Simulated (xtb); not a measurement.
# BSiNH5OF (SMILES NB(O)[SiH2]F): GFN2-xTB, part 2 of 2

xtb 6.7.1.

**3. The doublet anion: a geometry optimisation at GFN2-xTB**

mol.xyz reads:

```xyz
10

N     -1.671948   -0.284686    0.052395
B     -0.316961    0.376079   -0.160209
O     -0.218920    1.826159   -0.311969
Si     1.286139   -0.714093   -0.260749
F      1.144723   -1.803149   -1.540185
H     -1.647430   -0.735786    0.994271
H     -2.390426    0.472362    0.097606
H     -0.090508    2.166302    0.609378
H      1.450939   -1.454885    0.998590
H      2.454392    0.151698   -0.479129
```

job.py reads:

```python
from pathlib import Path
import subprocess as sp
from rdkit import Chem
from rdkit.Chem import AllChem

smiles = "NB(O)[SiH2]F"
molecule = Chem.AddHs(Chem.MolFromSmiles(smiles))
params = AllChem.ETKDGv3()
params.randomSeed = 740
AllChem.EmbedMolecule(molecule, params)
AllChem.UFFOptimizeMolecule(molecule)
Path("mol.xyz").write_text(Chem.MolToXYZBlock(molecule))

cmd = ["xtb", "mol.xyz", "--molden", "-v", "--gfn2", "-o", "tight", "-c", "-1", "--uhf", "1"]
with open("xtb.out", "w") as log:
    sp.run(cmd, stdout=log, stderr=sp.DEVNULL)
print(open("xtb.out").read())
```

Run with:

```console
$ python job.py
```

Log:

```text
* xtb version 6.7.1
$$$$$$$$$$$$$$$$$$$$$$$$$$$$$$$$$$$$$$$$$$$$$$$$$$$$$$$$$$$$$$$$$$$$$$$$
 CONSTRAINTS & SCANS: DEBUG SECTION
$$$$$$$$$$$$$$$$$$$$$$$$$$$$$$$$$$$$$$$$$$$$$$$$$$$$$$$$$$$$$$$$$$$$$$$$
   ID    Z sym.   atoms
    1    7 N      1
    2    5 B      2
    3    8 O      3
    4   14 Si     4
    5    9 F      5
    6    1 H      6-10
$$$$$$$$$$$$$$$$$$$$$$$$$$$$$$$$$$$$$$$$$$$$$$$$$$$$$$$$$$$$$$$$$$$$$$$$

           -------------------------------------------------
          |                Calculation Setup                |
           -------------------------------------------------

          program call               : xtb mol.xyz --molden -v --gfn2 -o tight -c -1 --uhf 1
          coordinate file            : mol.xyz
          xtbhome directory          : .
          path for xtb               : <dir>
          xcontrol input file        : mol.xyz
          omp threads                :                     1

           -------------------------------------------------
          |                 G F N 2 - x T B                 |
           -------------------------------------------------

      * Hamiltonian:
        H0-scaling (s, p, d)           1.850000    2.230000    2.230000
        zeta-weighting                 0.500000
      * Dispersion:
        s8                             2.700000
        a1                             0.520000
        a2                             5.000000
        s9                             5.000000
      * Repulsion:
        kExp                           1.500000    1.000000
        rExp                           1.000000
      * Coulomb:
        alpha                          2.000000
        third order                    shell-resolved
        anisotropic                    true
        a3                             3.000000
        a5                             4.000000
        cn-shift                       1.200000
        cn-exp                         4.000000
        max-rad                        5.000000

          ...................................................
          :                      SETUP                      :
          :.................................................:
          :  # basis functions                  31          :
          :  # atomic orbitals                  30          :
          :  # shells                           16          :
          :  # electrons                        31          :
          :  max. iterations                   250          :
          :  Hamiltonian                  GFN2-xTB          :
          :  restarted?                      false          :
          :  GBSA solvation                  false          :
          :  PC potential                    false          :
          :  electronic temp.          300.0000000     K    :
          :  accuracy                    1.0000000          :
          :  -> integral cutoff          0.2500000E+02      :
          :  -> integral neglect         0.1000000E-07      :
          :  -> SCF convergence          0.1000000E-05 Eh   :
          :  -> wf. convergence          0.1000000E-03 e    :
          :  Broyden damping             0.4000000          :
          :  net charge                         -1          :
          :  unpaired electrons                  1          :
          ...................................................

 iter      E             dE          RMSdq      gap      omega  full diag
   1    -17.3383610 -0.173384E+02  0.830E+00    1.05       0.0  T
   2    -17.3648447 -0.264837E-01  0.631E+00    3.47       1.0  T
   3    -17.4441059 -0.792612E-01  0.378E+00    1.24       1.0  T
[... 9 lines of this table left out ...]
  13    -17.5147597  0.922856E-09  0.558E-04    1.75      56.7  T

   *** convergence criteria satisfied after 13 iterations ***

         #    Occupation            Energy/Eh            Energy/eV
      -------------------------------------------------------------
         1        2.0000           -0.5970628             -16.2469
       ...           ...                  ...                  ...
        10        2.0000           -0.2726421              -7.4190
        11        2.0000           -0.2588150              -7.0427
        12        2.0000           -0.2296400              -6.2488
[... 8 lines of this table left out ...]
        21                          0.2128246               5.7913
       ...                                ...                  ...
        30                          0.9631602              26.2089
      -------------------------------------------------------------
                  HL-Gap            0.0642423 Eh            1.7481 eV
             Fermi-level           -0.0167567 Eh           -0.4560 eV

 SCC (total)                   0 d,  0 h,  0 min,  0.005 sec
 SCC setup                      ...        0 min,  0.000 sec (  1.417%)
 Dispersion                     ...        0 min,  0.000 sec (  0.815%)
 classical contributions        ...        0 min,  0.000 sec (  0.159%)
 integral evaluation            ...        0 min,  0.001 sec ( 12.587%)
 iterations                     ...        0 min,  0.003 sec ( 59.074%)
 molecular gradient             ...        0 min,  0.001 sec ( 23.956%)
 printout                       ...        0 min,  0.000 sec (  1.738%)

[... 3 lines left out ...]
         :: total energy             -17.427601926373 Eh    ::
[... 37 lines left out ...]
          :   energy convergence         0.1000000E-05 Eh   :
          :   grad. convergence          0.8000000E-03 Eh/α :
[... 26 lines left out ...]
 * total energy  :   -17.4276019 Eh     change       -0.2043542E-08 Eh
[... 16 lines left out ...]
 * total energy  :   -17.4485425 Eh     change       -0.2094055E-01 Eh
[... 16 lines left out ...]
 * total energy  :   -17.4525068 Eh     change       -0.3964333E-02 Eh
[... 16 lines left out ...]
 * total energy  :   -17.4531507 Eh     change       -0.6438645E-03 Eh
[... 16 lines left out ...]
 * total energy  :   -17.4537717 Eh     change       -0.6209834E-03 Eh
[... 16 lines left out ...]
 * total energy  :   -17.4542783 Eh     change       -0.5066590E-03 Eh
[... 16 lines left out ...]
 * total energy  :   -17.4549045 Eh     change       -0.6261610E-03 Eh
[... 16 lines left out ...]
 * total energy  :   -17.4556601 Eh     change       -0.7556562E-03 Eh
[... 16 lines left out ...]
 * total energy  :   -17.4561285 Eh     change       -0.4684064E-03 Eh
[... 16 lines left out ...]
 * total energy  :   -17.4565056 Eh     change       -0.3771032E-03 Eh
[... 16 lines left out ...]
 * total energy  :   -17.4564209 Eh     change        0.8477461E-04 Eh
[... 16 lines left out ...]
 * total energy  :   -17.4573614 Eh     change       -0.9405634E-03 Eh
[... 16 lines left out ...]
 * total energy  :   -17.4577138 Eh     change       -0.3523246E-03 Eh
[... 16 lines left out ...]
 * total energy  :   -17.4582271 Eh     change       -0.5133764E-03 Eh
[... 16 lines left out ...]
 * total energy  :   -17.4593601 Eh     change       -0.1132915E-02 Eh
[... 16 lines left out ...]
 * total energy  :   -17.4598854 Eh     change       -0.5253526E-03 Eh
[... 16 lines left out ...]
 * total energy  :   -17.4602167 Eh     change       -0.3313128E-03 Eh
[... 16 lines left out ...]
 * total energy  :   -17.4606731 Eh     change       -0.4564193E-03 Eh
[... 16 lines left out ...]
 * total energy  :   -17.4609057 Eh     change       -0.2325565E-03 Eh
[... 16 lines left out ...]
 * total energy  :   -17.4611231 Eh     change       -0.2174278E-03 Eh
[... 27 lines left out ...]
 * total energy  :   -17.4616820 Eh     change       -0.5588422E-03 Eh
[... 16 lines left out ...]
 * total energy  :   -17.4623094 Eh     change       -0.6274169E-03 Eh
[... 16 lines left out ...]
 * total energy  :   -17.4624951 Eh     change       -0.1857071E-03 Eh
[... 16 lines left out ...]
 * total energy  :   -17.4629176 Eh     change       -0.4225045E-03 Eh
[... 16 lines left out ...]
 * total energy  :   -17.4630680 Eh     change       -0.1504003E-03 Eh
[... 16 lines left out ...]
 * total energy  :   -17.4632223 Eh     change       -0.1543166E-03 Eh
[... 16 lines left out ...]
 * total energy  :   -17.4632837 Eh     change       -0.6138999E-04 Eh
[... 18 lines left out ...]
 * total energy  :   -17.4633288 Eh     change       -0.4512390E-04 Eh
[... 16 lines left out ...]
 * total energy  :   -17.4633610 Eh     change       -0.3218993E-04 Eh
[... 16 lines left out ...]
 * total energy  :   -17.4633801 Eh     change       -0.1907465E-04 Eh
[... 18 lines left out ...]
 * total energy  :   -17.4633843 Eh     change       -0.4229126E-05 Eh
[... 17 lines left out ...]
 * total energy  :   -17.4633882 Eh     change       -0.3871877E-05 Eh
[... 18 lines left out ...]
 * total energy  :   -17.4633909 Eh     change       -0.2669261E-05 Eh
[... 18 lines left out ...]
 * total energy  :   -17.4633920 Eh     change       -0.1142206E-05 Eh
[... 17 lines left out ...]
 * total energy  :   -17.4633930 Eh     change       -0.1041515E-05 Eh
[... 17 lines left out ...]
 * total energy  :   -17.4633936 Eh     change       -0.6025499E-06 Eh
[... 4 lines left out ...]
   *** GEOMETRY OPTIMIZATION CONVERGED AFTER 36 ITERATIONS ***
[... 2 lines left out ...]
 total energy gain   :        -0.0357917 Eh      -22.4596 kcal/mol
[... 15 lines left out ...]
 final structure:
[... 35 lines left out ...]
          |                Final Singlepoint                |
[... 18 lines left out ...]
          :  -> SCF convergence          0.1000000E-05 Eh   :
          :  -> wf. convergence          0.1000000E-03 e    :
[... 10 lines left out ...]
   *** convergence criteria satisfied after 3 iterations ***
[... 28 lines left out ...]
         :: total energy             -17.463393645568 Eh    ::
[... 18 lines left out ...]
           -------------------------------------------------
          |                Property Printout                |
           -------------------------------------------------

    * Orbital Energies and Occupations

         #    Occupation            Energy/Eh            Energy/eV
      -------------------------------------------------------------
         1        2.0000           -0.5642654             -15.3544
       ...           ...                  ...                  ...
         4        2.0000           -0.4099085             -11.1542
         5        2.0000           -0.3556926              -9.6789
         6        2.0000           -0.3352602              -9.1229
[... 20 lines of this table left out ...]
        27                          0.5668646              15.4252
       ...                                ...                  ...
        30                          1.0506153              28.5887
      -------------------------------------------------------------
                  HL-Gap            0.0786036 Eh            2.1389 eV
             Fermi-level           -0.0340287 Eh           -0.9260 eV

     #   Z          covCN         q      C6AA      α(0)
     1   7          2.558    -0.448    31.769     8.371
     2   5          2.570     0.195    19.268     7.498
     3   8          1.588    -0.575    24.624     6.696
[... 6 lines of this table left out ...]
    10   1          0.905    -0.226    12.999     5.641

 Mol. C6AA /au·bohr⁶  :       1590.337394
 Mol. C8AA /au·bohr⁸  :      46552.781099
 Mol. α(0) /au        :         64.788810

Wiberg/Mayer (AO) data.
largest (>0.10) Wiberg bond orders for each atom

 ---------------------------------------------------------------------------
     #   Z sym  total        # sym  WBO       # sym  WBO       # sym  WBO
 ---------------------------------------------------------------------------
     1   7      3.024 --     2      1.024     6      0.983     7      0.973
     2   5      3.403 --     4      1.260     1      1.024     3      0.979
     3   8      1.958 --     2      0.979     8      0.927
     4  14      3.815 --     2      1.260    10      0.848     9      0.840
                             5      0.824
     5   9      0.919 --     4      0.824
     6   1      0.992 --     1      0.983
     7   1      0.994 --     1      0.973
     8   1      0.947 --     3      0.927
     9   1      0.938 --     4      0.840
    10   1      0.949 --     4      0.848
 ---------------------------------------------------------------------------

Topologies differ in total number of bonds
Writing topology from bond orders to xtbtopo.mol

MOs/occ written to file <molden.input>

molecular dipole:
                 x           y           z       tot (Debye)
 q only:       -1.850       0.928       1.301
   full:       -2.290       1.123       1.466       7.477
molecular quadrupole (traceless):
                xx          xy          yy          xz          yz          zz
 q only:       -3.173       6.383      -1.918       5.818      -3.425       5.091
  q+dip:       -2.440       5.076      -1.560       4.001      -3.715       4.000
   full:       -2.798       5.402      -1.119       3.886      -4.126       3.917

           -------------------------------------------------
          |                Geometry Summary                 |
           -------------------------------------------------

      molecular mass/u    :       92.9407418
   center of mass at/Å    :        0.4113687      -0.1460393      -0.3968543
  moments of inertia/u·Å² :        0.7559823E+02   0.2510268E+03   0.2861999E+03
rotational constants/cm⁻¹ :        0.2229898E+00   0.6715470E-01   0.5890161E-01

 * 8 selected distances

     #   Z          #   Z                                           value/Å
     1   7          2   5                                         1.5002363
     2   5          3   8                                         1.4516629
     2   5          4  14                                         1.8746636 (max)
     1   7          6   1                                         1.0102085
     1   7          7   1                                         1.0156005
     3   8          8   1                                         0.9562065 (min)
     4  14          9   1                                         1.5108292
     4  14         10   1                                         1.5031727

 * 6 distinct bonds (by element types)

   Z      Z             #   av. dist./Å        max./Å        min./Å
   1 H    7 N           2     1.0129045     1.0156005     1.0102085
   5 B    7 N           1     1.5002363     1.5002363     1.5002363
   1 H    8 O           1     0.9562065     0.9562065     0.9562065
   5 B    8 O           1     1.4516629     1.4516629     1.4516629
   1 H   14 Si          2     1.5070010     1.5108292     1.5031727
   5 B   14 Si          1     1.8746636     1.8746636     1.8746636

optimized geometry written to: xtbopt.xyz

           -------------------------------------------------
          | TOTAL ENERGY              -17.463393645568 Eh   |
          | GRADIENT NORM               0.000330507611 Eh/α |
          | HOMO-LUMO GAP               2.138911732109 eV   |
           -------------------------------------------------

------------------------------------------------------------------------
 unit  open   action     filename
   10 false : read       mol.xyz
   10 false : read       mol.xyz
   10 false : read       mol.xyz
   10 false : read       <dir>
   10 false : written    xtbopt.log
   11 false : created    .xtboptok
   10 false : written    charges
   10 false : written    wbo
   10 false : written    xtbtopo.mol
   10 false : written    molden.input
   10 false : written    xtbopt.xyz
   10 false : written    xtbrestart

------------------------------------------------------------------------
------------------------------------------------------------------------
 total:
 * wall-time:     0 d,  0 h,  0 min,  0.157 sec
 *  cpu-time:     0 d,  0 h,  0 min,  0.157 sec
 * ratio c/w:     1.000 speedup
 SCF:
 * wall-time:     0 d,  0 h,  0 min,  0.005 sec
 *  cpu-time:     0 d,  0 h,  0 min,  0.005 sec
 * ratio c/w:     1.000 speedup
 ANC optimizer:
 * wall-time:     0 d,  0 h,  0 min,  0.143 sec
 *  cpu-time:     0 d,  0 h,  0 min,  0.143 sec
 * ratio c/w:     1.000 speedup
```

It also wrote xtbopt.xyz:

```text
10
 energy: -17.463393645568 gnorm: 0.000330507611 xtb: 6.7.1 (unknown-commit)
N           -1.58874312707955        0.04178786216053        0.36808266284764
B           -0.21654091300116        0.47555833164870       -0.05572490663913
O           -0.13748061558271        1.89050793694919       -0.37035475904526
Si           1.24113983840882       -0.69509249195243       -0.19395122278034
F            1.63761045001310       -1.57295582758540       -1.68524785805579
H           -1.62409762989882       -0.88749101892510        0.76268595579543
H           -2.09869043343998        0.67791762605060        0.97367069408829
H           -1.01194288631215        2.26854802366806       -0.28830570325264
H            1.13838335971466       -1.98825847085045        0.58049524774896
H            2.66036195717783       -0.21052097116374       -0.09135111070723
```

Wall time 0.38 s (1 thread of Arm Neoverse V1, shared host).

Steps, from the record of the run:

| step | energy from the first frame kept (eV) |
| --- | --- |
| 0 | 0.0000 |
| 2 | -0.6777 |
| 4 | -0.7121 |
| 6 | -0.7429 |
| 8 | -0.7762 |
| 10 | -0.7842 |
| 12 | -0.8194 |
| 14 | -0.8642 |
| 16 | -0.8875 |
| 18 | -0.9062 |
| 20 | -0.9274 |
| 22 | -0.9495 |
| 24 | -0.9651 |
| 26 | -0.9710 |
| 28 | -0.9731 |
| 30 | -0.9737 |
| 32 | -0.9739 |
| 34 | -0.9739 |
| 35 | -0.9739 |

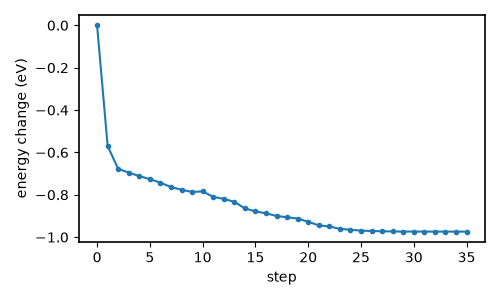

Energy along the run.

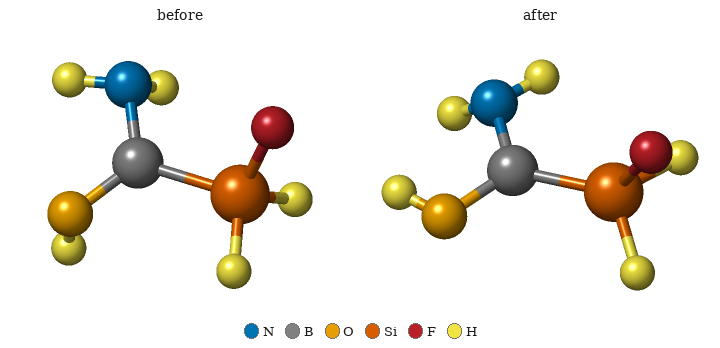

Before and after, at one scale.

After the run. Bond lengths: N1–B2 1.500 Å, B2–O3 1.452 Å, B2–Si4 1.875 Å, Si4–F5 1.775 Å, N1–H6 1.010 Å, N1–H7 1.016 Å, O3–H8 0.956 Å, Si4–H9 1.511 Å, Si4–H10 1.503 Å. Some angles: N1–B2–O3 113.1°, N1–B2–Si4 123.5°, O3–B2–Si4 123.4°, B2–Si4–F5 123.0°, B2–N1–H6 114.1°, B2–N1–H7 116.5°, B2–O3–H8 108.5°, B2–Si4–H9 116.3°, B2–Si4–H10 121.9°, F5–Si4–H9 91.3°.

**4. What came out**

What follows sums up all 2 parts.

At GFN2-xTB:

```
                                                              quantity          value
                              run 1, GFN2-xTB: total energy at the end   -17.35452 Eh
                                        run 1, GFN2-xTB: dipole moment         2.66 D
                                          run 1, GFN2-xTB: HOMO energy      -10.09 eV
                                          run 1, GFN2-xTB: LUMO energy       -5.69 eV
                                        run 1, GFN2-xTB: HOMO–LUMO gap        4.40 eV
                                    run 1, GFN2-xTB: dispersion energy  -12.61 kJ/mol
                       run 1, GFN2-xTB: mean polarisability (D4 model)     58.0 bohr³
                                doublet anion: total energy at the end   -17.46339 Eh
                            doublet anion: HOMO energy (partly filled)       -0.47 eV
                                            doublet anion: LUMO energy        1.67 eV
                                      doublet anion: dispersion energy  -15.94 kJ/mol
                         doublet anion: mean polarisability (D4 model)     64.8 bohr³
adiabatic electron affinity (to the doublet anion, no zero-point term)       2.963 eV
```

xTB total energies overstate such differences by several eV unless an empirical shift is taken off; none is applied here. The adiabatic electron affinity (to the doublet anion, no zero-point term) is 2.96 eV (286 kJ/mol). The optimisation (run 1, GFN2-xTB) took 45 steps and changed the energy by -2.020 eV. Mulliken charges (run 1, GFN2-xTB) run from -0.47 on O3 to +0.48 on Si4. The optimisation (doublet anion) took 36 steps and changed the energy by -0.974 eV. Mulliken charges (doublet anion) run from -0.58 on O3 to +0.36 on Si4.
